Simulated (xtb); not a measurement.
# Run report: BSiN2H6Cl, calculation of the molecule and its ions (part 1 of 2)

BSiN2H6Cl, SMILES NB(Cl)N[SiH3], computed with GFN1-xTB (xtb 6.7.1).

The run did not end well.

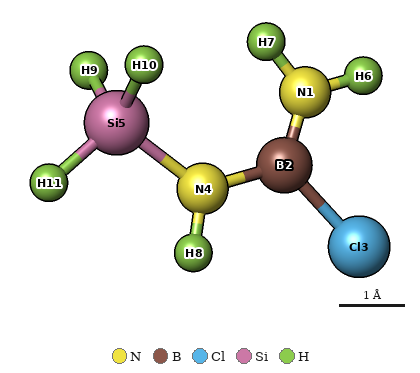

Figure 1. The structure (ball-and-stick view, seen at a tilt; atoms are numbered from 1 in the order of the input). Bond lengths as drawn: B–Cl 1.75 Å, B–N 1.19 to 1.41 Å, H–N 1.00 to 1.01 Å, H–Si 1.46 to 1.47 Å and N–Si 1.73 Å.

**Input (start.xyz)**
```
11

N     -0.79696     1.36246     0.30022
B     -0.33424     0.92746    -0.70082
Cl    -0.51108     1.87579    -2.15893
N      0.34287    -0.31048    -0.76703
Si     0.66834    -1.44971     0.49898
H     -1.27912     2.24227     0.34532
H     -0.73553     0.88356     1.18049
H      0.68641    -0.56089    -1.68075
H     -0.59488    -1.88684     1.10502
H      1.50139    -0.81851     1.52922
H      1.36322    -2.55234    -0.16116
```

**File .CHRG**
```
0
```

**File .UHF**
```
0
```

Run as:
```bash
xtb start.xyz --vipea --pop > out.txt
```

**The program's output**
```
* xtb version 6.7.1
   ID    Z sym.   atoms
    1    7 N      1, 4
    2    5 B      2
    3   17 Cl     3
    4   14 Si     5
    5    1 H      6-11

           -------------------------------------------------
          |                Calculation Setup                |
           -------------------------------------------------

          program call               : xtb start.xyz --vipea --pop
          coordinate file            : start.xyz
          omp threads                :                     1

           -------------------------------------------------
          |                 G F N 1 - x T B                 |
           -------------------------------------------------

      * Hamiltonian:
        H0-scaling (s, p, d)           1.850000    2.250000    2.000000
        zeta-weighting                 0.000000
      * Dispersion:
        s8                             2.400000
        a1                             0.630000
        a2                             5.000000
        s9                             0.000000
      * Repulsion:
        kExp                           1.500000
        rExp                           1.000000
      * Coulomb:
        alpha                          2.000000
        third order                    atomic
        anisotropic                    false
      * Halogen bond correction:
        rad-scale                      1.300000
        damping                        0.440000

          ...................................................
          :                      SETUP                      :
          :.................................................:
          :  # basis functions                  44          :
          :  # atomic orbitals                  42          :
          :  # shells                           24          :
          :  # electrons                        30          :
          :  # halogen bonds                     2          :
          :  max. iterations                   250          :
          :  Hamiltonian                  GFN1-xTB          :
          :  restarted?                      false          :
          :  GBSA solvation                  false          :
          :  PC potential                    false          :
          :  electronic temp.          300.0000000     K    :
          :  accuracy                    1.0000000          :
          :  -> integral cutoff          0.2500000E+02      :
          :  -> integral neglect         0.1000000E-07      :
          :  -> SCF convergence          0.1000000E-05 Eh   :
          :  -> wf. convergence          0.2000000E-04 e    :
          :  Broyden damping             0.4000000          :
          :  net charge                          0          :
          :  unpaired electrons                  0          :
          ...................................................

 iter      E             dE          RMSdq      gap      omega  full diag
   1    -17.4393828 -0.174394E+02  0.716E+00    5.19       0.0  T
   2    -17.4886680 -0.492852E-01  0.421E+00    6.10       1.0  T
   3    -17.4890695 -0.401507E-03  0.901E-01    5.97       1.0  T
   4    -17.4923450 -0.327544E-02  0.281E-01    6.22       1.0  T
   5    -17.4927924 -0.447410E-03  0.423E-02    6.12       1.0  T
   6    -17.4928044 -0.120028E-04  0.153E-02    6.11       2.0  T
   7    -17.4928051 -0.692331E-06  0.115E-02    6.11       2.6  T
   8    -17.4928061 -0.998475E-06  0.233E-03    6.11      12.9  T
   9    -17.4928061 -0.322647E-07  0.725E-04    6.11      41.6  T
  10    -17.4928061 -0.396244E-08  0.750E-05    6.11     401.9  T
  11    -17.4928061 -0.323332E-10  0.243E-05    6.11    1239.8  T

   *** convergence criteria satisfied after 11 iterations ***

         #    Occupation            Energy/Eh            Energy/eV
      -------------------------------------------------------------
         1        2.0000           -0.8922981             -24.2807
       ...           ...                  ...                  ...
         9        2.0000           -0.5140364             -13.9876
        10        2.0000           -0.4696517             -12.7799
        11        2.0000           -0.4689278             -12.7602
        12        2.0000           -0.4639640             -12.6251
        13        2.0000           -0.4528182             -12.3218
        14        2.0000           -0.4481884             -12.1958
        15        2.0000           -0.4223306             -11.4922 (HOMO)
        16                         -0.1977313              -5.3805 (LUMO)
        17                         -0.1711442              -4.6571
        18                         -0.1685111              -4.5854
        19                         -0.1306942              -3.5564
        20                         -0.1258950              -3.4258
       ...                                ...                  ...
        42                          1.5113100              41.1248
      -------------------------------------------------------------
                  HL-Gap            0.2245994 Eh            6.1117 eV
             Fermi-level           -0.3100309 Eh           -8.4364 eV

 SCC (total)                   0 d,  0 h,  0 min,  0.008 sec
 SCC setup                      ...        0 min,  0.000 sec (  0.753%)
 Dispersion                     ...        0 min,  0.000 sec (  0.308%)
 classical contributions        ...        0 min,  0.000 sec (  0.104%)
 integral evaluation            ...        0 min,  0.002 sec ( 22.464%)
 iterations                     ...        0 min,  0.003 sec ( 35.831%)
 molecular gradient             ...        0 min,  0.003 sec ( 39.073%)
 printout                       ...        0 min,  0.000 sec (  1.334%)

         :::::::::::::::::::::::::::::::::::::::::::::::::::::
         ::                     SUMMARY                     ::
         :::::::::::::::::::::::::::::::::::::::::::::::::::::
         :: total energy             -17.253221533598 Eh    ::
         :: gradient norm              0.438652097369 Eh/a0 ::
         :: HOMO-LUMO gap              6.111659630966 eV    ::
         ::.................................................::
         :: SCC energy               -17.492806094453 Eh    ::
         :: -> electrostatic           0.034973769452 Eh    ::
         :: repulsion energy           0.243813805026 Eh    ::
         :: dispersion energy         -0.004229244171 Eh    ::
         :: halogen bond corr.         0.000000000000 Eh    ::
         :: add. restraining           0.000000000000 Eh    ::
         :: total charge              -0.000000000000 e     ::
         :::::::::::::::::::::::::::::::::::::::::::::::::::::

           -------------------------------------------------
          |        vertical delta SCC IP calculation        |
           -------------------------------------------------

 iter      E             dE          RMSdq      gap      omega  full diag
   1    -16.9017335 -0.169017E+02  0.201E+00    6.11       0.0  T
   2    -16.8733613  0.283722E-01  0.351E+00    6.13       1.0  T
   3    -16.9170969 -0.437356E-01  0.250E+00    6.61       1.0  T
   4    -16.9273708 -0.102739E-01  0.199E+00    6.39       1.0  T
   5    -16.9417965 -0.144257E-01  0.132E+00    6.61       1.0  T
   6    -16.9280055  0.137910E-01  0.194E+00    6.58       1.0  T
   7    -16.9201254  0.788012E-02  0.223E+00    6.51       1.0  T
   8    -16.8787788  0.413467E-01  0.276E+00    5.77       1.0  T
   9    -16.8877937 -0.901496E-02  0.250E+00    6.02       1.0  T
  10    -16.9357736 -0.479799E-01  0.186E+00    6.56       1.0  T
  11    -16.9404379 -0.466429E-02  0.156E+00    6.62       1.0  T
  12    -16.9088229  0.316149E-01  0.198E+00    6.45       1.0  T
  13    -16.9407989 -0.319759E-01  0.156E+00    6.60       1.0  T
  14    -16.9402187  0.580147E-03  0.129E+00    6.55       1.0  T
  15    -16.9448669 -0.464820E-02  0.131E+00    6.61       1.0  T
  16    -16.9113300  0.335369E-01  0.193E+00    6.47       1.0  T
  17    -16.9434155 -0.320855E-01  0.140E+00    6.60       1.0  T
  18    -16.9610699 -0.176545E-01  0.365E-01    6.61       1.0  T
  19    -16.9497067  0.113633E-01  0.992E-01    6.57       1.0  T
  20    -16.9469922  0.271445E-02  0.120E+00    6.61       1.0  T
  21    -16.9433831  0.360916E-02  0.120E+00    6.56       1.0  T
  22    -16.9476346 -0.425149E-02  0.117E+00    6.61       1.0  T
  23    -16.9543442 -0.670963E-02  0.801E-01    6.58       1.0  T
  24    -16.9528344  0.150979E-02  0.926E-01    6.61       1.0  T
  25    -16.9527418  0.926394E-04  0.871E-01    6.58       1.0  T
  26    -16.9540638 -0.132201E-02  0.863E-01    6.61       1.0  T
  27    -16.9566847 -0.262090E-02  0.682E-01    6.59       1.0  T
  28    -16.9576451 -0.960443E-03  0.653E-01    6.61       1.0  T
  29    -16.9593914 -0.174628E-02  0.510E-01    6.60       1.0  T
  30    -16.9601678 -0.776408E-03  0.460E-01    6.61       1.0  T
  31    -16.9613783 -0.121053E-02  0.326E-01    6.61       1.0  T
  32    -16.9617722 -0.393911E-03  0.279E-01    6.61       1.0  T
  33    -16.9623669 -0.594699E-03  0.170E-01    6.61       1.0  T
  34    -16.9624733 -0.106344E-03  0.144E-01    6.61       1.0  T
  35    -16.9626721 -0.198866E-03  0.688E-02    6.61       1.0  T
  36    -16.9626786 -0.641622E-05  0.646E-02    6.61       1.0  T
  37    -16.9627260 -0.474691E-04  0.199E-02    6.61       1.5  T
  38    -16.9627211  0.491329E-05  0.278E-02    6.61       1.1  T
  39    -16.9627308 -0.971374E-05  0.153E-03    6.61      19.7  T
  40    -16.9627264  0.442087E-05  0.188E-02    6.61       1.6  T
  41    -16.9627307 -0.426558E-05  0.378E-03    6.61       8.0  T
  42    -16.9627308 -0.165695E-06  0.107E-03    6.61      28.1  T
  43    -16.9627308 -0.122273E-07  0.422E-04    6.61      71.4  T
  44    -16.9627308 -0.224504E-08  0.126E-06    6.61   24018.4  T
  45    -16.9627308  0.184741E-12  0.386E-06    6.61    7808.0  T
     SCC iter.                  ...        0 min,  0.011 sec
     gradient                   ...        0 min,  0.003 sec
------------------------------------------------------------------------
empirical IP shift (eV):    4.8455
delta SCC IP (eV):    9.5786
------------------------------------------------------------------------
           -------------------------------------------------
          |        vertical delta SCC EA calculation        |
           -------------------------------------------------

 iter      E             dE          RMSdq      gap      omega  full diag
   1    -17.5280314 -0.175280E+02  0.248E+00    0.61       0.0  T
   2    -17.5544868 -0.264553E-01  0.157E+00    0.08       1.0  T
   3    -17.5799008 -0.254140E-01  0.144E+00    0.60       1.0  T
   4    -17.5849204 -0.501956E-02  0.987E-01    0.55       1.0  T
   5    -17.5862772 -0.135683E-02  0.462E-01    0.57       1.0  T
   6    -17.5869294 -0.652254E-03  0.287E-01    0.63       1.0  T
   7    -17.5872211 -0.291628E-03  0.213E-01    0.65       1.0  T
   8    -17.5873220 -0.100930E-03  0.200E-01    0.66       1.0  T
   9    -17.5894236 -0.210157E-02  0.251E-01    0.79       1.0  T
  10    -17.5874543  0.196926E-02  0.188E-01    0.65       1.0  T
  11    -17.5864895  0.964822E-03  0.485E-01    0.59       1.0  T
  12    -17.5885712 -0.208170E-02  0.210E-01    0.74       1.0  T
  13    -17.6040250 -0.154538E-01  0.676E-01    0.98       1.0  T
  14    -17.5931129  0.109121E-01  0.407E-01    0.89       1.0  T
  15    -17.6171434 -0.240305E-01  0.885E-01    1.00       1.0  T
  16    -17.6192514 -0.210801E-02  0.912E-01    1.00       1.0  T
  17    -17.5979324  0.213190E-01  0.545E-01    0.95       1.0  T
  18    -17.5968453  0.108706E-02  0.519E-01    0.94       1.0  T
  19    -17.5949121  0.193318E-02  0.466E-01    0.92       1.0  T
  20    -17.5931497  0.176242E-02  0.410E-01    0.89       1.0  T
  21    -17.5905199  0.262984E-02  0.307E-01    0.83       1.0  T
  22    -17.5887360  0.178390E-02  0.217E-01    0.75       1.0  T
  23    -17.5878019  0.934081E-03  0.176E-01    0.67       1.0  T
  24    -17.5878989 -0.970183E-04  0.178E-01    0.68       1.0  T
  25    -17.5886562 -0.757319E-03  0.212E-01    0.74       1.0  T
  26    -17.5889702 -0.313974E-03  0.230E-01    0.76       1.0  T
  27    -17.5885813  0.388869E-03  0.208E-01    0.74       1.0  T
  28    -17.5880735  0.507822E-03  0.183E-01    0.70       1.0  T
  29    -17.5874262  0.647357E-03  0.190E-01    0.63       1.0  T
  30    -17.5864308  0.995326E-03  0.541E-01    0.59       1.0  T
  31    -17.5855859  0.844903E-03  0.908E-01    0.63       1.0  T
  32    -17.5810281  0.455779E-02  0.198E+00    0.79       1.0  T
  33    -17.9451977 -0.364170E+00  0.779E+00    0.55       1.0  T
  34   -206.5739287 -0.188629E+03  0.445E+01    0.68       1.0  T
  35   -225.9962715 -0.194223E+02  0.505E+01    0.68       1.0  T
  36   -225.4729683  0.523303E+00  0.500E+01    0.67       1.0  T
  37    -17.5813634  0.207892E+03  0.190E+00    0.80       1.0  T
  38    -17.5847501 -0.338674E-02  0.151E+00    0.70       1.0  T
  39    -72.2080702 -0.546233E+02  0.291E+01    0.48       1.0  T
  40   -229.0037682 -0.156796E+03  0.606E+01    0.89       1.0  T
  41   -220.2029317  0.880084E+01  0.850E+01    2.02       1.0  T
  42   -221.9203661 -0.171743E+01  0.814E+01    2.18       1.0  T
  43   -211.6844561  0.102359E+02  0.111E+02    3.12       1.0  T
  44   -211.3326632  0.351793E+00  0.123E+02    4.10       1.0  T
  45   -211.2786228  0.540404E-01  0.126E+02    4.28       1.0  T
  46   -211.3712589 -0.926361E-01  0.121E+02    3.94       1.0  T
  47   -211.7817240 -0.410465E+00  0.110E+02    2.80       1.0  T
  48   -214.5112764 -0.272955E+01  0.910E+01    0.21       1.0  T
  49   -218.7737167 -0.426244E+01  0.868E+01    1.60       1.0  T
  50   -218.7777036 -0.398694E-02  0.881E+01    1.66       1.0  T
```

Time and hardware: the xtb run behind this (11 atoms in its input) lasted 0.34 s of wall time on one thread of Arm Neoverse V2. The host was shared, so the time is rough.
